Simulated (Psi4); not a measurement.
# SiH2O (oxosilane): B3LYP/6-31G(d) (spherical functions)

Aim: the vertical ionisation energy of SiH2O (oxosilane) at B3LYP/6-31G* (spherical functions), from 2 runs. Input form: a Python script.

The calculation is run with Psi4 1.11.

**1. The structure to begin with**

The species is SiH2O (4 atoms), meant as a singlet with charge 0. As SMILES, `O=[SiH2]`. The coordinates come from a PBE0-D4/def2-TZVP relaxation.

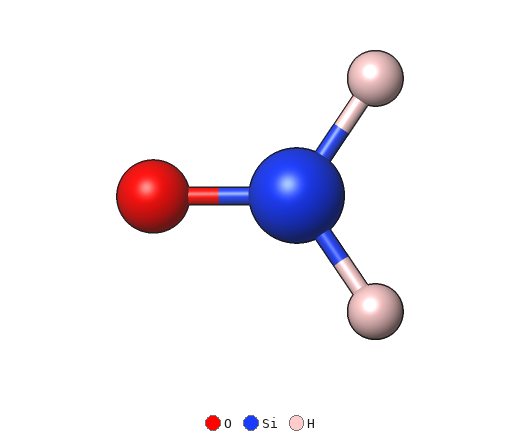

Viewed from a chosen angle; oxygen red, silicon blue, hydrogen pink.

**2. Energy and forces at B3LYP/6-31G(d) (spherical functions)**

Contents of calc.py:

```python
import psi4

psi4.set_memory(2200000000)
psi4.set_num_threads(1)
psi4.core.set_output_file('output.dat', False)

geom = psi4.geometry("""
0 1
O     -0.283200     0.413500     1.469500
Si    -0.006700     0.009800     0.034900
H      0.439900    -1.346000    -0.376200
H     -0.150000     0.922700    -1.128300
symmetry c1
""")

psi4.set_options({
    'basis': '6-31G*',
    'puream': True,
    'e_convergence': 1e-09,
    'd_convergence': 1e-08,
    'scf_type': 'pk',
    'dft_radial_points': 99,
    'dft_spherical_points': 590,
})

e, wfn = psi4.gradient('b3lyp', return_wfn=True)
psi4.oeprop(wfn, 'MULLIKEN_CHARGES', 'MAYER_INDICES', 'DIPOLE')
print('gradient / Eh bohr^-1')
print(e.np.round(6))
print(f'energy = {wfn.energy():.10f} Eh')
```

Started as:

```sh
$ python calc.py
```

output.dat:

```text
[...]
  Running in c1 symmetry.
[...]
  Nuclear repulsion =   52.484789994440831
[...]
  Multiplicity = 1
[...]
  Nalpha       = 12
  Nbeta        = 12
[...]
    Number of basis functions: 36
[...]
   @RKS iter   1:  -365.61944950556466   -2.28148e-01   2.21232e-02 ADIIS/DIIS
[...]
   @RKS iter  10:  -365.89387878222908   -6.25278e-13   3.57540e-09 DIIS
[...]
    Orbital Energies [Eh]
    ---------------------
    Doubly Occupied:
       1A    -66.158512     2A    -19.115227     3A     -5.322038
       4A     -3.684295     5A     -3.677347     6A     -3.677144
       7A     -0.928079     8A     -0.526463     9A     -0.398141
      10A     -0.353424    11A     -0.320141    12A     -0.286360
[...]
  @RKS Final Energy:  -365.89387878222908
   => Energetics <=
    Nuclear Repulsion Energy =             52.4847899944408312
    One-Electron Energy =                -610.4185696775955421
    Two-Electron Energy =                 216.4618400978894499
    DFT Exchange-Correlation Energy =     -24.4219391969637911
    Empirical Dispersion Energy =           0.0000000000000000
    VV10 Nonlocal Energy =                  0.0000000000000000
    Total Energy =                       -365.8938787822290806
[...]
  -Total Gradient:
     Atom            X                  Y                   Z
    ------   -----------------  -----------------  -----------------
       1        0.003482615211    -0.005085801733    -0.018080215889
       2       -0.003097401425     0.004509471414     0.016143318644
       3       -0.000335526448     0.000834242602     0.000795929214
       4       -0.000049294072    -0.000258486140     0.001138927910
[...]
 Multipole Moments:
 ------------------------------------------------------------------------------------
     Multipole            Electronic (a.u.)      Nuclear  (a.u.)        Total (a.u.)
 ------------------------------------------------------------------------------------
 L = 1.  Multiply by 2.5417464519 to convert [e a0] to [Debye]
 Dipole X            :         -0.2097606            0.4532372            0.2434766
 Dipole Y            :          0.3063145           -0.6618064           -0.3554918
 Dipole Z            :          1.0891351           -2.3521705           -1.2630354
 Magnitude           :                                                    1.3345088
[...]
  Mulliken Charges: (a.u.)
   Center  Symbol    Alpha    Beta     Spin     Total
       1     O     4.25126  4.25126  0.00000 -0.50253
       2    SI     6.68106  6.68106  0.00000  0.63787
       3     H     0.53383  0.53383  0.00000 -0.06766
       4     H     0.53384  0.53384  0.00000 -0.06769
   Total alpha = 12.00000, Total beta = 12.00000, Total charge =  0.00000
  Mayer Bond Indices:
[...]
```

The script printed:

```text
gradient / Eh bohr^-1
[[ 3.4830e-03 -5.0860e-03 -1.8080e-02]
 [-3.0970e-03  4.5090e-03  1.6143e-02]
 [-3.3600e-04  8.3400e-04  7.9600e-04]
 [-4.9000e-05 -2.5800e-04  1.1390e-03]]
energy = -365.8938787822 Eh
```

It took 11 s on 1 thread of Intel Xeon Platinum 8259CL at 2.50GHz (Skylake/Cascade Lake), shared host; peak memory 0.44 GiB.

**3. The doublet cation at the same level**

Contents of job.py:

```python
import psi4

psi4.set_memory('2200 MB')
psi4.set_num_threads(1)
psi4.set_output_file('output.dat', False)

geom = psi4.geometry("""
1 2
O     -0.53517044     0.78140175     2.77695254
Si    -0.01266117     0.01851932     0.06595144
H      0.83129052    -2.54357136    -0.71091497
H     -0.28345892     1.74365030    -2.13217799
units au
symmetry c1
no_reorient
no_com
""")

psi4.set_options({
    'basis': '6-31G*',
    'reference': 'uks',
    'puream': True,
    'e_convergence': 1e-09,
    'd_convergence': 1e-08,
    'scf_type': 'pk',
    'dft_radial_points': 99,
    'dft_spherical_points': 590,
    'maxiter': 100,
})

e, wfn = psi4.gradient('b3lyp', return_wfn=True)
psi4.oeprop(wfn, 'MAYER_INDICES', 'QUADRUPOLE', 'LOWDIN_CHARGES')
print('gradient / Eh bohr^-1')
print(e.np.round(6))
print(f'energy = {wfn.energy():.10f} Eh')
```

Started as:

```sh
$ python job.py
```

output.dat:

```text
[...]
  Running in c1 symmetry.
[...]
  Nuclear repulsion =   52.484790023665980
[...]
  Multiplicity = 2
[...]
  Nalpha       = 12
  Nbeta        = 11
[...]
    Number of basis functions: 36
[...]
   @UKS iter   1:  -365.19819448025959    1.93107e-01   2.06936e-02 DIIS/ADIIS
[...]
   @UKS iter  13:  -365.50222042360150   -4.09273e-12   6.30531e-09 DIIS
[...]
   @S^2 Observed:                7.574803379E-01
[...]
    Orbital Energies [Eh]
    ---------------------
    Alpha Occupied:
       1A    -66.472301     2A    -19.514579     3A     -5.636395
       4A     -3.998440     5A     -3.992823     6A     -3.990127
       7A     -1.326622     8A     -0.819131     9A     -0.739876
      10A     -0.704549    11A     -0.677427    12A     -0.646685
    Alpha Virtual:
      13A     -0.347959    14A     -0.264873    15A     -0.178932
      16A     -0.127751    17A     -0.073651    18A     -0.026391
      19A      0.008628    20A      0.097983    21A      0.257105
      22A      0.314970    23A      0.356045    24A      0.384291
      25A      0.568247    26A      0.674979    27A      0.686394
[...]
  @UKS Final Energy:  -365.50222042360150
   => Energetics <=
    Nuclear Repulsion Energy =             52.4847900236659797
    One-Electron Energy =                -602.5476191265988746
    Two-Electron Energy =                 208.7139181621638500
    DFT Exchange-Correlation Energy =     -24.1533094828324337
    Empirical Dispersion Energy =           0.0000000000000000
    VV10 Nonlocal Energy =                  0.0000000000000000
    Total Energy =                       -365.5022204236015000
[...]
  -Total Gradient:
     Atom            X                  Y                   Z
    ------   -----------------  -----------------  -----------------
       1        0.016214728924    -0.023675305533    -0.084133712563
       2       -0.019405431682     0.028320321770     0.100748679276
       3        0.000138872859     0.003274986895    -0.010153638084
       4        0.003052042479    -0.007920313094    -0.006462431079
[...]
 Multipole Moments:
 ------------------------------------------------------------------------------------
     Multipole            Electronic (a.u.)      Nuclear  (a.u.)        Total (a.u.)
 ------------------------------------------------------------------------------------
 L = 1.  Multiply by 2.5417464519 to convert [e a0] to [Debye]
 Dipole X            :          3.9934858           -3.9107883            0.0826975
 Dipole Y            :         -5.8312481            5.7105634           -0.1206847
 Dipole Z            :        -20.7246196           20.2958475           -0.4287721
 Magnitude           :                                                    0.4530444
 L = 2.  Multiply by 1.3450342976 to convert [e a0^2] to [Debye ang]
 Quadrupole XX       :        -13.5433997            3.0648964          -10.4785033
 Quadrupole XY       :          5.9522970           -5.9574476           -0.0051506
[...]
```

Standard output:

```text
gradient / Eh bohr^-1
[[ 0.016215 -0.023675 -0.084134]
 [-0.019405  0.02832   0.100749]
 [ 0.000139  0.003275 -0.010154]
 [ 0.003052 -0.00792  -0.006462]]
energy = -365.5022204236 Eh
```

Run time: 20 s. Hardware: 1 thread of Intel Xeon Platinum 8259CL at 2.50GHz (Skylake/Cascade Lake), shared host; peak memory 0.44 GiB.

**4. Outcome**

Level: B3LYP/6-31G* (spherical functions).

```
                                          quantity          value
                       singlet SiH2O: total energy  -365.89388 Eh
                      singlet SiH2O: dipole moment         3.39 D
                        singlet SiH2O: HOMO energy       -7.79 eV
                        singlet SiH2O: LUMO energy       -2.04 eV
                      singlet SiH2O: HOMO–LUMO gap        5.75 eV
           singlet SiH2O: largest force on an atom     0.982 eV/Å
                      doublet cation: total energy  -365.50222 Eh
doublet cation: HOMO energy (highest over α and β)      -17.60 eV
 doublet cation: LUMO energy (lowest over α and β)      -13.59 eV
                              doublet cation: ⟨S²⟩          0.757
          doublet cation: largest force on an atom     5.473 eV/Å
vertical ionisation energy (to the doublet cation)      10.658 eV
```

Removing an electron at fixed nuclei costs 10.66 eV (246 kcal/mol). The largest force (singlet SiH2O) is 0.98 eV/Å: the shape isn't a stationary point for this species at this level. −ε(HOMO) before ionisation, 7.79 eV, is 2.87 eV below this ionisation energy. Mulliken charges (singlet SiH2O) run from -0.50 on O1 to +0.64 on Si2.
